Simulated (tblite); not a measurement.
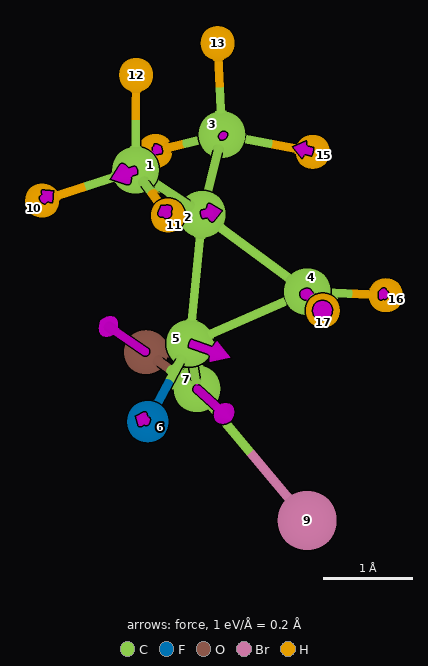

Starting geometry of C$_{6}$H$_{8}$BrFO with the computed forces as purple arrows. Style: ball-and-stick. Shown from a free direction.

Theory: GFN2-xTB geometry optimisation, gas phase (tblite 0.8.0). 

### Is this structure relaxed? If not, where do the atoms go?

It isn't relaxed: the largest force vector, on the O atom, is 5.92 eV/Å. The final displacements have little in common with the starting forces (cosine between the two patterns −0.07). The atom that moves furthest after the best rigid fit is the Br atom (1.90 Å). By element the largest moves are Br 1.90 Å, O 1.70 Å, H 0.68 Å, C 0.47 Å, F 0.23 Å. Among the contacts that change: C–O 1.127 → 1.190 Å, C–H 1.131 → 1.080 Å, C–C 1.491 → 1.538 Å, C–C 1.502 → 1.459 Å. Bond angles that change, for instance: C–C–F 107.0° → 116.3°, C–C–F 123.1° → 115.9°, C–C–C 112.6° → 119.4°. Among other motions, torsion angles change about C–C by about 85°, C–C by about 35°, C–C by about 30°. The energy falls by 23.3 kcal/mol in 131 geometry steps.

Time and hardware: the GFN2-xTB geometry optimisation behind this (17 atoms in its input) took 1.1 s (wall time) on one thread of Arm Neoverse V1, with a peak memory of 0.18 GiB. The host was shared, so the time is rough.
